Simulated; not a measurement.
# AlSiH5Cl2: nudged elastic band

AlSiH5Cl2, computed with RKS PBE0/cc-pVDZ.

It belongs to a series of runs on one base structure; here: band between the two ends. Figures and captions count atoms from 1; the log counts them from 0 in places.

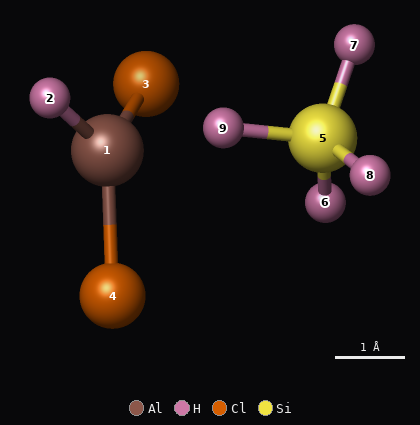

Fig. 1: The structure as given in the input (ball-and-stick view, seen at a tilt; atoms are numbered from 1 in the order of the input). Sticks mark near contacts.

## Input file
```yaml
crystal:
  periodic: [false, false, false]
  atoms:
    - { symbol: Al, position_ang: [-0.035039, 0.294647, 0.151232] }
    - { symbol: H, position_ang: [0.211041, 1.307184, 1.333443] }
    - { symbol: Cl, position_ang: [1.585397, -0.307299, -1.105878] }
    - { symbol: Cl, position_ang: [-1.998715, -0.024109, -0.616168] }
    - { symbol: Si, position_ang: [0.164342, -2.765702, 1.106847] }
    - { symbol: H, position_ang: [-0.278196, -3.009144, -0.29326] }
    - { symbol: H, position_ang: [1.600181, -3.100025, 1.333875] }
    - { symbol: H, position_ang: [-0.733776, -3.418689, 2.106169] }
    - { symbol: H, position_ang: [0.026663, -1.270563, 1.40564] }
basis:
  gaussian: { orbitals: cc-pVDZ }
hamiltonian:
  xc: pbe0
neb:
  order_check: false
  images: 8
  f_tol: 0.03
  max_iterations: 43
  climbing: false
  final_atoms:
    - { symbol: Al, position_ang: [-0.09180484, -0.71323619, -0.23580406] }
    - { symbol: H, position_ang: [0.50671189, 0.64632718, 1.68422388] }
    - { symbol: Cl, position_ang: [1.55482017, 0.34998217, -1.07204192] }
    - { symbol: Cl, position_ang: [-2.02006224, 0.11540277, -0.59299424] }
    - { symbol: Si, position_ang: [0.15760117, -2.91586305, 0.76567858] }
    - { symbol: H, position_ang: [-0.1904336, -3.97468068, -0.23868682] }
    - { symbol: H, position_ang: [1.56489969, -3.13821266, 1.23250741] }
    - { symbol: H, position_ang: [-0.7701681, -3.05255379, 1.93716444] }
    - { symbol: H, position_ang: [-0.16966615, 0.38913425, 1.94185273] }
  initial_path:
    images:
      - { positions_ang: [[-0.035039, 0.294647, 0.151232], [0.211041, 1.307184, 1.333443], [1.585397, -0.307299, -1.105878], [-1.998715, -0.024109, -0.616168], [0.164342, -2.765702, 1.106847], [-0.278196, -3.009144, -0.29326], [1.600181, -3.100025, 1.333875], [-0.733776, -3.418689, 2.106169], [0.026663, -1.270563, 1.40564]] }
      - { positions_ang: [[-0.03123206, 0.2256189, 0.11027884], [0.16540971, 1.02376685, 1.45405543], [1.65515464, -0.24560526, -1.12053959], [-1.99070837, -0.03165681, -0.72888419], [0.1546718, -2.70167079, 1.05049421], [-0.36606831, -3.08501516, -0.22942756], [1.58052248, -3.06030564, 1.22498404], [-0.65920364, -3.22224103, 2.13073913], [0.03335173, -1.19659107, 1.5301997]] }
      - { positions_ang: [[-0.02742512, 0.15659079, 0.06932567], [0.11977843, 0.74034969, 1.57466786], [1.72491228, -0.18391151, -1.13520119], [-1.98270173, -0.03920461, -0.84160038], [0.1450016, -2.63763957, 0.99414142], [-0.45394061, -3.16088633, -0.16559512], [1.56086397, -3.02058627, 1.11609308], [-0.58463128, -3.02579305, 2.15530926], [0.04004046, -1.12261913, 1.6547594]] }
      - { positions_ang: [[-0.02361817, 0.08756269, 0.02837251], [0.07414714, 0.45693254, 1.69528029], [1.79466992, -0.12221777, -1.14986278], [-1.9746951, -0.04675242, -0.95431657], [0.1353314, -2.57360836, 0.93778863], [-0.54181292, -3.23675749, -0.10176268], [1.54120545, -2.98086691, 1.00720212], [-0.51005892, -2.82934508, 2.17987939], [0.0467292, -1.0486472, 1.7793191]] }
      - { positions_ang: [[-0.01981123, 0.01853459, -0.01258066], [0.02851586, 0.17351538, 1.81589272], [1.86442756, -0.06052402, -1.16452437], [-1.96668846, -0.05430023, -1.06703276], [0.12566121, -2.50957715, 0.88143584], [-0.62968523, -3.31262866, -0.03793024], [1.52154693, -2.94114754, 0.89831116], [-0.43548657, -2.63289711, 2.20444951], [0.05341793, -0.97467526, 1.9038788]] }
      - { positions_ang: [[-0.02611855, -0.09345243, -0.05558466], [0.06136818, 0.10008685, 1.85486837], [1.86103014, 0.01250722, -1.16076481], [-1.96906038, -0.03879892, -1.0644579], [0.12491223, -2.52626171, 0.84352824], [-0.61993385, -3.41991051, -0.03186655], [1.51762679, -2.94539062, 0.88704809], [-0.43953013, -2.59221542, 2.18567123], [0.03160358, -0.79026446, 1.96345799]] }
      - { positions_ang: [[-0.04254012, -0.24839837, -0.10063951], [0.17270411, 0.23664693, 1.81220725], [1.78447765, 0.09687596, -1.13858409], [-1.98181084, -0.00024849, -0.94659198], [0.13308446, -2.62366205, 0.82406582], [-0.51255879, -3.55860305, -0.08357162], [1.52944502, -2.99359613, 0.97341292], [-0.52218962, -2.70730001, 2.12354453], [-0.01871385, -0.49541478, 1.95805667]] }
      - { positions_ang: [[-0.0589617, -0.40334431, -0.14569436], [0.28404004, 0.37320701, 1.76954613], [1.70792515, 0.18124469, -1.11640336], [-1.99456131, 0.03830193, -0.82872607], [0.1412567, -2.72106238, 0.80460341], [-0.40518372, -3.69729559, -0.13527668], [1.54126324, -3.04180164, 1.05977775], [-0.60484912, -2.82238461, 2.06141784], [-0.06903128, -0.2005651, 1.95265536]] }
      - { positions_ang: [[-0.07538327, -0.55829025, -0.19074921], [0.39537596, 0.5097671, 1.726885], [1.63137266, 0.26561343, -1.09422264], [-2.00731177, 0.07685235, -0.71086015], [0.14942894, -2.81846272, 0.78514099], [-0.29780866, -3.83598814, -0.18698175], [1.55308147, -3.09000715, 1.14614258], [-0.68750861, -2.9374692, 1.99929114], [-0.11934872, 0.09428457, 1.94725404]] }
      - { positions_ang: [[-0.09180484, -0.71323619, -0.23580406], [0.50671189, 0.64632718, 1.68422388], [1.55482017, 0.34998217, -1.07204192], [-2.02006224, 0.11540277, -0.59299424], [0.15760117, -2.91586305, 0.76567858], [-0.1904336, -3.97468068, -0.23868682], [1.56489969, -3.13821266, 1.23250741], [-0.7701681, -3.05255379, 1.93716444], [-0.16966615, 0.38913425, 1.94185273]] }
```

Command:
```bash
dft run input.yaml --threads 2 --pin off --max-ram 3072MiB --backend cpu --events-out ev --progress --plain --runs-dir out
```

## The program's output
```
Engine: dft, x86_64-unknown-linux-gnu
Functional definition: PBE0
  parameter a = 0.25
  parameter kappa = 0.804
  parameter beta = 0.06672455060314922
  exchange = (1 - a)*pbe_x(kappa = kappa, mu = beta*pi^2/3) + a*exact_x
  correlation = pbe_c(beta = beta)
1088 factors; integrals over basis functions are off by at most 4.5e-4 eV
mean field evaluation 1: about -39588.9964 eV, gradient 1.6e1 eV
mean field evaluation 2: about -39589.1845 eV, gradient 1.5e1 eV
mean field evaluation 4: about -39589.7740 eV, gradient 4.9e-1 eV
mean field evaluation 8: about -39589.7975 eV, gradient 1.4e-2 eV
mean field -39589.79750332 eV, -1454.8982233185 hartree, gradient 6.5e-5 eV, S^2 0.000000; 0 other end points of the search recorded, 0 dependent functions left out
the calculation of the forces begins
reference -39589.79753593 eV, -1454.8982245170 hartree; 33, 33 occupied and 64, 64 virtual orbitals, 1088 factors
1088 factors; integrals over basis functions are off by at most 1.1e-3 eV
mean field evaluation 16: about -39588.7923 eV, gradient 1.7e1 eV
mean field -39589.64717156 eV, -1454.8926987283 hartree, gradient 6.8e-5 eV, S^2 0.000000; 0 other end points of the search recorded, 0 dependent functions left out
[... from here on the field's lines of each further geometry are left out, up to the last ...]
NEB iter   1: max|band force component| = 2.784e0 eV/Å  barrier→ = 3.0391 eV  barrier← = 2.8888 eV  Δτ_max = 0.2000 Å  (231 SCF iters)
NEB iter   2: max|band force component| = 1.889e0 eV/Å  barrier→ = 2.0982 eV  barrier← = 1.9478 eV  Δτ_max = 0.2000 Å  (209 SCF iters)
NEB iter   3: max|band force component| = 1.319e0 eV/Å  barrier→ = 1.5118 eV  barrier← = 1.3615 eV  Δτ_max = 0.1294 Å  (200 SCF iters)
NEB iter   4: max|band force component| = 3.148e-1 eV/Å  barrier→ = 1.4359 eV  barrier← = 1.2856 eV  Δτ_max = 0.0541 Å  (195 SCF iters)
NEB iter   5: max|band force component| = 1.407e-1 eV/Å  barrier→ = 1.3833 eV  barrier← = 1.2330 eV  Δτ_max = 0.0352 Å  (199 SCF iters)
NEB iter   6: max|band force component| = 8.988e-2 eV/Å  barrier→ = 1.3724 eV  barrier← = 1.2221 eV  Δτ_max = 0.0625 Å  (177 SCF iters)
NEB iter   7: max|band force component| = 7.393e-2 eV/Å  barrier→ = 1.4031 eV  barrier← = 1.2528 eV  Δτ_max = 0.1445 Å  (180 SCF iters)
NEB iter   8: max|band force component| = 3.963e-1 eV/Å  barrier→ = 1.5362 eV  barrier← = 1.3859 eV  Δτ_max = 0.0402 Å  (192 SCF iters)
NEB iter   9: max|band force component| = 1.371e-1 eV/Å  barrier→ = 1.5067 eV  barrier← = 1.3563 eV  Δτ_max = 0.0341 Å  (184 SCF iters)
NEB iter  10: max|band force component| = 3.922e-2 eV/Å  barrier→ = 1.4877 eV  barrier← = 1.3374 eV  Δτ_max = 0.0356 Å  (179 SCF iters)
the calculation of the forces begins
reference -39589.64499626 eV, -1454.8926187875 hartree; 33, 33 occupied and 64, 64 virtual orbitals, 1088 factors
1091 factors; integrals over basis functions are off by at most 1.0e-3 eV
mean field evaluation 736: about -39588.2971 eV, gradient 3.0e-4 eV
mean field -39588.29712058 eV, -1454.8430852698 hartree, gradient 1.0e-5 eV, S^2 0.000000; 1 other end points of the search recorded, 0 dependent functions left out
the calculation of the forces begins
reference -39588.29715218 eV, -1454.8430864311 hartree; 33, 33 occupied and 64, 64 virtual orbitals, 1091 factors
NEB iter  11: max|band force component| = 1.985e-2 eV/Å  barrier→ = 1.5004 eV  barrier← = 1.3501 eV  Δτ_max = 0.0000 Å  (355 SCF iters)
```

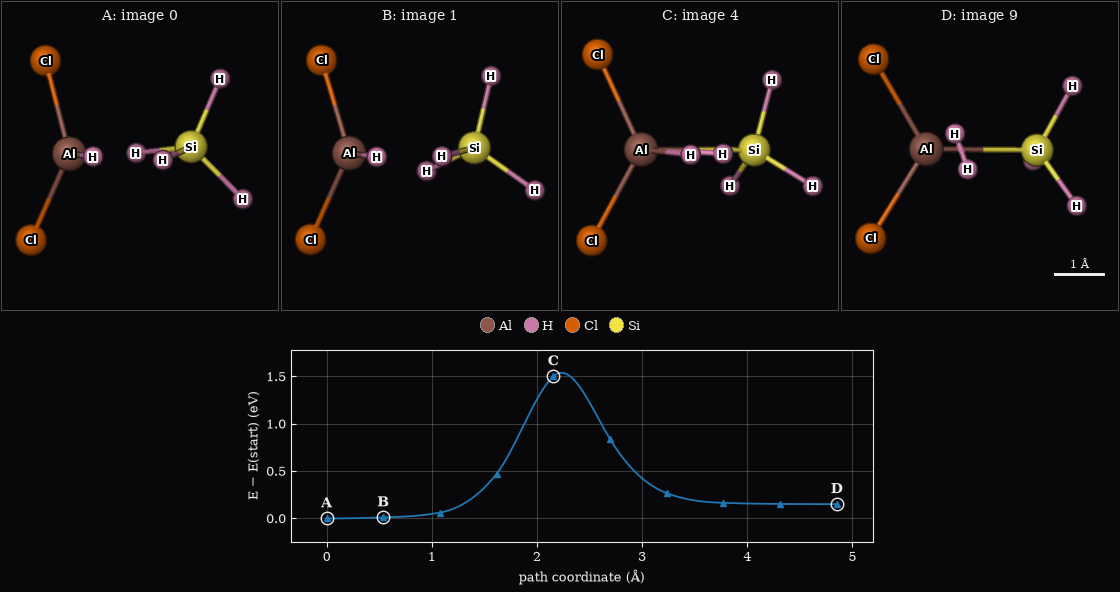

Fig. 2: Images of the last band (counted from 0; ball-and-stick, seen at a tilt) above the energy along the path; the line is a cubic interpolation that uses the forces. The highest image is number 4, 1.500 eV above the start and 1.350 eV above the end; the end lies 0.150 eV above the start. The path is 4.85 Å long. The band converged in 11 iterations.

```
Total energy: -39588.29715218 eV, -1454.8430864311 hartree
Atom 0 at     0.001936    -0.149129    -0.032612 Å, force    -0.029376     0.540402     0.203566 eV/Å
Atom 1 at     0.028548     0.389870     1.558937 Å, force    -0.008421     0.265040    -0.119203 eV/Å
Atom 2 at     1.828272     0.227589    -1.031594 Å, force    -0.014387    -0.126329    -0.042872 eV/Å
Atom 3 at    -1.920992     0.097043    -0.881785 Å, force     0.017310    -0.115373    -0.045668 eV/Å
Atom 4 at     0.132186    -2.635289     1.008813 Å, force     0.007100    -0.009799     0.186073 eV/Å
Atom 5 at    -0.671866    -3.382862    -0.018842 Å, force     0.011206     0.215077    -0.001983 eV/Å
Atom 6 at     1.554799    -3.093972     0.988011 Å, force     0.012530     0.039792     0.019937 eV/Å
Atom 7 at    -0.474673    -2.874875     2.352058 Å, force    -0.025909    -0.164666     0.112284 eV/Å
Atom 8 at     0.063688    -0.872076     1.478914 Å, force     0.029946    -0.644145    -0.312133 eV/Å
Dipole moment:     0.032853    -0.367142     0.351289 e Å
this run last wrote the band of iteration 11 to [file]
```

## The last band as extended XYZ (Å, eV, eV/Å)
```
9
Properties=species:S:1:pos:R:3:forces:R:3 image=0 energy=-39589.79750
Al   -0.0350    0.2946    0.1512    0.0061  -0.0040   0.0086
H     0.2110    1.3072    1.3334   -0.0019  -0.0082  -0.0046
Cl    1.5854   -0.3073   -1.1059   -0.0061   0.0088  -0.0033
Cl   -1.9987   -0.0241   -0.6162    0.0100   0.0011   0.0019
Si    0.1643   -2.7657    1.1068   -0.0020   0.0002   0.0017
H    -0.2782   -3.0091   -0.2933    0.0067  -0.0072   0.0145
H     1.6002   -3.1000    1.3339   -0.0239   0.0060  -0.0028
H    -0.7338   -3.4187    2.1062    0.0108  -0.0012  -0.0065
H     0.0267   -1.2706    1.4056    0.0002   0.0044  -0.0095
9
Properties=species:S:1:pos:R:3:forces:R:3 image=1 energy=-39589.78737
Al   -0.0187    0.3250    0.1400   -0.0027   0.0019   0.0027
H     0.0993    1.2569    1.4044    0.0072   0.0176  -0.0077
Cl    1.6992   -0.1501   -1.0339   -0.0049  -0.0172  -0.0006
Cl   -1.9071   -0.0102   -0.7887   -0.0049  -0.0014   0.0096
Si    0.1407   -2.7951    1.1188    0.0024   0.0004  -0.0003
H    -0.5144   -3.1303   -0.1751    0.0113   0.0074  -0.0091
H     1.5932   -3.1266    1.1373    0.0022   0.0042   0.0077
H    -0.5848   -3.3766    2.2873   -0.0056  -0.0124  -0.0094
H     0.0346   -1.2867    1.3317   -0.0049  -0.0003   0.0073
9
Properties=species:S:1:pos:R:3:forces:R:3 image=2 energy=-39589.73614
Al   -0.0127    0.3022    0.1069   -0.0078   0.0944   0.0245
H     0.0163    1.0111    1.5101   -0.0005   0.1938  -0.0170
Cl    1.7692    0.0811   -1.0421   -0.0264  -0.0405   0.0022
Cl   -1.8567    0.0074   -0.9191    0.0171  -0.0215   0.0039
Si    0.1289   -2.7983    1.1317    0.0021  -0.0464   0.0186
H    -0.6608   -3.2433   -0.0494    0.0059   0.0178  -0.0110
H     1.5692   -3.1653    1.0368    0.0055  -0.0340   0.0171
H    -0.4938   -3.2053    2.4239    0.0009  -0.1040   0.0093
H     0.0823   -1.2832    1.2231    0.0032  -0.0596  -0.0476
9
Properties=species:S:1:pos:R:3:forces:R:3 image=3 energy=-39589.32624
Al   -0.0075    0.1148    0.0480   -0.0386   0.7499   0.2195
H     0.0208    0.6216    1.5409   -0.0126   0.6670  -0.0414
Cl    1.8091    0.1618   -1.0558   -0.0731  -0.1852  -0.0759
Cl   -1.8985    0.0433   -0.9204    0.0612  -0.1543  -0.0913
Si    0.1320   -2.6993    1.0956    0.0070  -0.1853   0.2503
H    -0.6673   -3.2845   -0.0240    0.0096   0.2782  -0.0195
H     1.5651   -3.0919    1.0045    0.0335   0.0030   0.0394
H    -0.4882   -2.9947    2.4110   -0.0306  -0.3440   0.1687
H     0.0765   -1.1647    1.3223    0.0435  -0.8292  -0.4498
9
Properties=species:S:1:pos:R:3:forces:R:3 image=4 energy=-39588.29712
Al    0.0019   -0.1491   -0.0326   -0.0294   0.5404   0.2036
H     0.0285    0.3899    1.5589   -0.0084   0.2650  -0.1192
Cl    1.8283    0.2276   -1.0316   -0.0144  -0.1263  -0.0429
Cl   -1.9210    0.0970   -0.8818    0.0173  -0.1154  -0.0457
Si    0.1322   -2.6353    1.0088    0.0071  -0.0098   0.1861
H    -0.6719   -3.3829   -0.0188    0.0112   0.2151  -0.0020
H     1.5548   -3.0940    0.9880    0.0125   0.0398   0.0199
H    -0.4747   -2.8749    2.3521   -0.0259  -0.1647   0.1123
H     0.0637   -0.8721    1.4789    0.0299  -0.6441  -0.3121
9
Properties=species:S:1:pos:R:3:forces:R:3 image=5 energy=-39588.95772
Al    0.0044   -0.4257   -0.1502    0.0324  -1.0373  -0.4607
H     0.0260    0.3182    1.6540    0.0210  -0.2691   0.3297
Cl    1.8055    0.3015   -1.0025   -0.0637   0.2190   0.0896
Cl   -1.9146    0.1498   -0.8512    0.0619   0.2080   0.0988
Si    0.1345   -2.6682    0.9072   -0.0123  -0.1061  -0.3620
H    -0.6685   -3.4969   -0.0329   -0.0283  -0.4289  -0.0351
H     1.5617   -3.1199    0.9754   -0.0005  -0.1232  -0.0199
H    -0.4558   -2.8309    2.2936    0.0346   0.1956  -0.1904
H     0.0488   -0.5216    1.6285   -0.0450   1.3420   0.5500
9
Properties=species:S:1:pos:R:3:forces:R:3 image=6 energy=-39589.53029
Al    0.0019   -0.5990   -0.2487    0.0069  -0.1511  -0.0919
H     0.0168    0.4858    1.7237    0.0074   0.1476   0.0564
Cl    1.7443    0.3920   -0.9644   -0.0430   0.0581   0.0263
Cl   -1.8889    0.1936   -0.8231    0.0362   0.0518   0.0249
Si    0.1468   -2.7775    0.8076   -0.0008  -0.0893  -0.0784
H    -0.6300   -3.7391   -0.0306    0.0134  -0.2103   0.0043
H     1.5776   -3.2026    0.9360    0.0004  -0.0851  -0.0292
H    -0.4491   -2.7668    2.1920   -0.0082   0.0643  -0.0852
H     0.0225   -0.2800    1.8293   -0.0123   0.2140   0.1729
9
Properties=species:S:1:pos:R:3:forces:R:3 image=7 energy=-39589.63317
Al   -0.0024   -0.6767   -0.2686   -0.0024  -0.0102  -0.0055
H     0.1310    0.6982    1.7078    0.0156   0.0251   0.0009
Cl    1.6966    0.4366   -0.9094   -0.0098  -0.0017   0.0063
Cl   -1.8958    0.1294   -0.8139    0.0071  -0.0001   0.0048
Si    0.1637   -2.8818    0.7466   -0.0008  -0.0030  -0.0086
H    -0.5885   -3.8955   -0.0611    0.0008  -0.0150  -0.0074
H     1.5907   -3.3155    0.8868    0.0089  -0.0099  -0.0030
H    -0.4512   -2.8243    2.1163   -0.0054  -0.0052   0.0018
H    -0.1021    0.0360    2.0174   -0.0140   0.0199   0.0107
9
Properties=species:S:1:pos:R:3:forces:R:3 image=8 energy=-39589.64496
Al   -0.0347   -0.7033   -0.2423   -0.0031   0.0006  -0.0051
H     0.3940    0.6488    1.7252   -0.0010  -0.0041   0.0035
Cl    1.6418    0.4067   -0.9482   -0.0045  -0.0037   0.0020
Cl   -1.9518    0.0933   -0.7152    0.0029   0.0012   0.0024
Si    0.1698   -2.9159    0.7494    0.0003  -0.0040   0.0000
H    -0.4446   -3.9439   -0.1540    0.0048   0.0034   0.0013
H     1.6036   -3.2763    0.9963   -0.0020   0.0015   0.0012
H    -0.5665   -2.9405    2.0578   -0.0007  -0.0029  -0.0023
H    -0.2696    0.3374    1.9529    0.0033   0.0081  -0.0032
9
Properties=species:S:1:pos:R:3:forces:R:3 image=9 energy=-39589.64717
Al   -0.0918   -0.7132   -0.2358    0.0007   0.0048  -0.0002
H     0.5067    0.6463    1.6842   -0.0164  -0.0121   0.0087
Cl    1.5548    0.3500   -1.0720   -0.0012  -0.0021  -0.0016
Cl   -2.0201    0.1154   -0.5930    0.0004   0.0001   0.0011
Si    0.1576   -2.9159    0.7657    0.0009  -0.0039   0.0026
H    -0.1904   -3.9747   -0.2387    0.0008   0.0005  -0.0007
H     1.5649   -3.1382    1.2325   -0.0002   0.0014  -0.0002
H    -0.7702   -3.0526    1.9372   -0.0002   0.0000  -0.0012
H    -0.1697    0.3891    1.9419    0.0150   0.0114  -0.0084
```

## Summary

| quantity | value |
| --- | --- |
| outcome | converged |
| highest image above the start | 1.500 eV |
| highest image above the end | 1.350 eV |
| hardware | 2 threads of Intel Xeon @ 2.50GHz (Skylake/Cascade Lake), 189 GiB of memory available, shared host |
| wall time | 10 min (CPU time 19 min) |
| peak memory | 0.25 GiB |

## Notes

Whether the highest image is a saddle point, and of what order, was not checked.
